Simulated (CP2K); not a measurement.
# C4H10O (2-methyl-1-propanol): PBE/DZVP-MOLOPT-SR-GTH (core potential)

What is the energy change on altering one bond length of C4H10O (2-methyl-1-propanol) at PBE/DZVP-MOLOPT-SR-GTH (core potential)? 

The calculation is run with CP2K 2026.2.

1 further run of the same task is left out (it didn't finish).

### 1 Starting point

C4H10O: 15 atoms, total charge 0, spin state singlet. SMILES: `CC(C)CO`. The shape is that of a PBE0-D4/def2-TZVP optimisation. This is one conformer, not always the lowest.

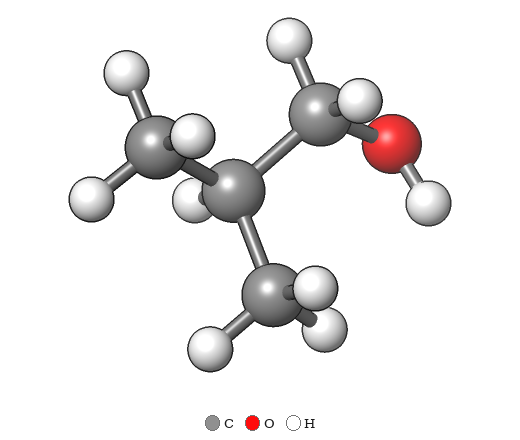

Viewed from a chosen angle; carbon grey, oxygen red, hydrogen white.

### 2 The energy at PBE/DZVP-MOLOPT-SR-GTH (core potential)

calc.inp reads:

```
&FORCE_EVAL
  METHOD QUICKSTEP
  &DFT
    BASIS_SET_FILE_NAME BASIS_MOLOPT
    POTENTIAL_FILE_NAME GTH_POTENTIALS
    CHARGE 0
    MULTIPLICITY 1
    &QS
      METHOD GPW
      EPS_DEFAULT 1.0E-10
    &END QS
    &MGRID
      CUTOFF 400
      REL_CUTOFF 50
      NGRIDS 4
    &END MGRID
    &POISSON
      PERIODIC NONE
      POISSON_SOLVER MULTIPOLE
    &END POISSON
    &SCF
      SCF_GUESS ATOMIC
      EPS_SCF 1.0E-06
      MAX_SCF 100
      ADDED_MOS 5
      &DIAGONALIZATION
        ALGORITHM STANDARD
      &END DIAGONALIZATION
      &MIXING
        METHOD PULAY_MIXING
        ALPHA 0.3
        NBUFFER 8
      &END MIXING
    &END SCF
    &XC
      &XC_FUNCTIONAL PBE
      &END XC_FUNCTIONAL
    &END XC
    &PRINT
      &MOMENTS
        PERIODIC F
        REFERENCE COM
        MAX_MOMENT 1
      &END MOMENTS
      &MO ON
        ENERGIES T
        OCCUPATION_NUMBERS T
        NDIGITS 6
        &EACH
          QS_SCF 0
        &END EACH
        ADD_LAST NUMERIC
      &END MO
      &HIRSHFELD OFF
      &END HIRSHFELD
    &END PRINT
  &END DFT
  &SUBSYS
    &CELL
      ABC [angstrom] 10.6 10.9 10.8
      PERIODIC NONE
    &END CELL
    &COORD
      UNIT bohr
      C     -1.6901710    -0.1759335     2.0809664
      C      0.6513886     0.2331922     0.4646837
      C      2.1331228    -2.2090898     0.1489104
      C     -0.0232436     1.2988088    -2.1210286
      O     -1.2237866     3.6779740    -2.0376917
      H     -2.7062768     1.5890707     2.4299988
      H     -1.1927951    -0.9580911     3.9259060
      H     -2.9903026    -1.5049779     1.1701184
      H      1.8593015     1.6319675     1.4033106
      H      3.8389786    -1.9190169    -0.9794451
      H      0.9890827    -3.6501950    -0.7968975
      H      2.7079775    -2.9736730     1.9781653
      H      1.7003756     1.5805669    -3.2244397
      H     -1.1890157    -0.0867384    -3.1484727
      H     -2.8646358     3.4659467    -1.2940845
    &END COORD
    &TOPOLOGY
      &CENTER_COORDINATES
      &END CENTER_COORDINATES
    &END TOPOLOGY
    &KIND C
      BASIS_SET DZVP-MOLOPT-SR-GTH-q4
      POTENTIAL GTH-PBE-q4
    &END KIND
    &KIND O
      BASIS_SET DZVP-MOLOPT-SR-GTH-q6
      POTENTIAL GTH-PBE-q6
    &END KIND
    &KIND H
      BASIS_SET DZVP-MOLOPT-SR-GTH-q1
      POTENTIAL GTH-PBE-q1
    &END KIND
  &END SUBSYS
&END FORCE_EVAL

&GLOBAL
  PROJECT_NAME calc
  RUN_TYPE ENERGY
  PRINT_LEVEL MEDIUM
&END GLOBAL
```

Run with:

```sh
$ OMP_NUM_THREADS=1 cp2k.psmp -i calc.inp > calc.out 2>&1
```

The log of the run, shortened:

```text
CP2K| version string:                                       CP2K version 2026.2
[...]
 GLOBAL| Method name                                                        CP2K
[...]
 GLOBAL| Run type                                                         ENERGY
[...]
 DFT| Spin restricted Kohn-Sham (RKS) calculation                            RKS
 DFT| Multiplicity                                                             1
[...]
 DFT| Charge                                                                   0
[...]
 FUNCTIONAL| PBE:
 QS| Method:                                                                 GPW
[...]
 QS| Density cutoff [a.u.]:                                                200.0
[...]
 QS| Relative density cutoff [a.u.]:                                        25.0
[...]
                             - Atoms:                                         15
[...]
                             - Spherical basis functions:                    115
[...]
 Number of electrons:                                                         32
[...]
     1 NoMix/Diag. 0.30E+00    1.8     0.91945386       -43.2788635186 -4.33E+01
[...]
    15 Pulay/Diag. 0.30E+00    2.0     0.00000055       -44.7289606291  1.01E-06
  *** SCF run converged in    15 steps ***
[...]
  Overlap energy of the core charge distribution:               0.00000254169923
  Self energy of the core charge distribution:               -108.97097837475363
  Core Hamiltonian energy:                                     33.84525504545413
  Hartree energy:                                              44.56660031574205
  Exchange-correlation energy:                                -14.16984015719707
  Total energy:                                               -44.72896062905529
[...]
                     Mulliken Population Analysis
 #  Atom  Element  Kind  Atomic population                           Net charge
       1     C        1          4.279604                             -0.279604
       2     C        1          4.033325                             -0.033325
       3     C        1          4.272873                             -0.272873
       4     C        1          4.104840                             -0.104840
       5     O        2          6.209293                             -0.209293
       6     H        3          0.922897                              0.077103
       7     H        3          0.914170                              0.085830
       8     H        3          0.917774                              0.082226
       9     H        3          0.902105                              0.097895
      10     H        3          0.916555                              0.083445
      11     H        3          0.917289                              0.082711
      12     H        3          0.915655                              0.084345
[...]
  Dipole moment [Debye]
    X= -0.4521439E+00 Y= -0.1363717E+01 Z=  0.7318633E+00  Total=      1.6123843
 ENERGY| Total FORCE_EVAL ( QS ) energy [hartree]            -44.728960629055294
[...]
```

It took 32 s on 1 thread of Arm Neoverse V1, shared host; peak memory 1.6 GiB.

### 3 The distorted shape, same level

run.inp reads:

```
&GLOBAL
    PROJECT run
    RUN_TYPE ENERGY
    PRINT_LEVEL MEDIUM
&END GLOBAL

&FORCE_EVAL
    METHOD QUICKSTEP
    &DFT
        BASIS_SET_FILE_NAME BASIS_MOLOPT
        POTENTIAL_FILE_NAME GTH_POTENTIALS
        ! Quickstep
        &QS
            METHOD GPW
            EPS_DEFAULT 1.0E-10
        &END QS
        &MGRID
            CUTOFF 400
            REL_CUTOFF 50
            NGRIDS 4
        &END MGRID
        ! cluster boundary conditions
        &POISSON
            PERIODIC NONE
            POISSON_SOLVER MULTIPOLE
        &END POISSON
        &SCF
            SCF_GUESS ATOMIC
            EPS_SCF 1.0E-06
            MAX_SCF 40
            &OT
                MINIMIZER CG
                PRECONDITIONER FULL_SINGLE_INVERSE
            &END OT
            &OUTER_SCF
                EPS_SCF 1.0E-06
                MAX_SCF 10
            &END OUTER_SCF
        &END SCF
        ! exchange and correlation
        &XC
            &XC_FUNCTIONAL PBE
            &END XC_FUNCTIONAL
        &END XC
        ! extra output
        &PRINT
            &MOMENTS
                PERIODIC F
                REFERENCE COM
                MAX_MOMENT 1
            &END MOMENTS
            &MO_CUBES
                NLUMO 3
                NHOMO -1
                WRITE_CUBE F
            &END MO_CUBES
            &HIRSHFELD OFF
            &END HIRSHFELD
        &END PRINT
    &END DFT
    ! structure
    &SUBSYS
        &CELL
            ABC 10.6 10.9 10.8
            PERIODIC NONE
        &END CELL
        &COORD
            C     -1.661455    -0.981358     0.505148
            C     -0.422355    -0.764858    -0.350152
            C      0.361745    -2.057258    -0.517252
            C     -0.779355    -0.200958    -1.718452
            O     -1.414655     1.058042    -1.674352
            H     -2.199155    -0.047358     0.689848
            H     -1.398255    -1.395258     1.481448
            H     -2.349455    -1.684658     0.023148
            H      0.983900     0.863600     0.742600
            H      1.264445    -1.903758    -1.114352
            H     -0.243655    -2.819858    -1.017752
            H      0.665945    -2.461858     0.450748
            H      0.132745    -0.051858    -2.302352
            H     -1.396255    -0.934158    -2.262152
            H     -2.282955     0.945842    -1.280852
        &END COORD
        &TOPOLOGY
            &CENTER_COORDINATES
            &END CENTER_COORDINATES
        &END TOPOLOGY
        &KIND C
            BASIS_SET DZVP-MOLOPT-SR-GTH-q4
            POTENTIAL GTH-PBE-q4
        &END KIND
        &KIND O
            BASIS_SET DZVP-MOLOPT-SR-GTH-q6
            POTENTIAL GTH-PBE-q6
        &END KIND
        &KIND H
            BASIS_SET DZVP-MOLOPT-SR-GTH-q1
            POTENTIAL GTH-PBE-q1
        &END KIND
    &END SUBSYS
&END FORCE_EVAL
```

Run with:

```sh
$ OMP_NUM_THREADS=1 cp2k.psmp -i run.inp -o run.out
```

The log of the run, shortened:

```text
CP2K| version string:                                       CP2K version 2026.2
[...]
 GLOBAL| Method name                                                        CP2K
[...]
 GLOBAL| Run type                                                         ENERGY
[...]
 DFT| Spin restricted Kohn-Sham (RKS) calculation                            RKS
 DFT| Multiplicity                                                             1
[...]
 DFT| Charge                                                                   0
[...]
 FUNCTIONAL| PBE:
 QS| Method:                                                                 GPW
[...]
 QS| Density cutoff [a.u.]:                                                200.0
[...]
 QS| Relative density cutoff [a.u.]:                                        25.0
[...]
                             - Atoms:                                         15
[...]
                             - Spherical basis functions:                    115
[...]
 Number of electrons:                                                         32
[...]
     1 OT CG       0.80E-01    1.8     0.13054881       -41.3856727441 -4.14E+01
[...]
    34 OT CG       0.13E+00    1.9     0.00000077       -44.5384749066 -1.51E-10
  *** SCF run converged in    34 steps ***
[...]
  Overlap energy of the core charge distribution:               0.00000228192823
  Self energy of the core charge distribution:               -108.97097837475363
  Core Hamiltonian energy:                                     33.62289886181483
  Hartree energy:                                              44.83025302734595
  Exchange-correlation energy:                                -14.02065070294856
  Total energy:                                               -44.53847490661318
[...]
  Dipole moment [Debye]
    X= -0.5934948E+00 Y= -0.1479026E+01 Z=  0.6200774E+00  Total=      1.7100436
[...]
 HOMO - LUMO gap [eV] :    2.443074
 ENERGY| Total FORCE_EVAL ( QS ) energy [hartree]            -44.538474906613182
[...]
```

Wall time 1.7 min (1 thread of Arm Neoverse V1, shared host); peak memory 0.93 GiB.

### 4 Outcome

Level: PBE/DZVP-MOLOPT-SR-GTH (core potential).

```
                                                         quantity         value
                                        first shape: total energy  -44.72896 Eh
                                       first shape: dipole moment        1.61 D
                                         first shape: HOMO energy      -6.04 eV
                                         first shape: LUMO energy       2.26 eV
                                       first shape: HOMO–LUMO gap       8.30 eV
                                    distorted shape: total energy  -44.53847 Eh
                                   distorted shape: dipole moment        1.71 D
                                     distorted shape: HOMO energy      -4.71 eV
                                     distorted shape: LUMO energy      -2.27 eV
                                   distorted shape: HOMO–LUMO gap       2.44 eV
energy change with the C2–H9 bond stretched from 1.097 to 2.413 Å      5.183 eV
```

One bond (distorted shape) is far stretched, which a spin-restricted single reference describes badly; a broken-symmetry solution may lie lower. With the C2–H9 bond stretched from 1.097 to 2.413 Å the energy rises by 5.18 eV (500 kJ/mol). The first shape isn't relaxed at this level, so the change isn't measured from a minimum. A restricted reference can't describe the breaking bond well at this length.
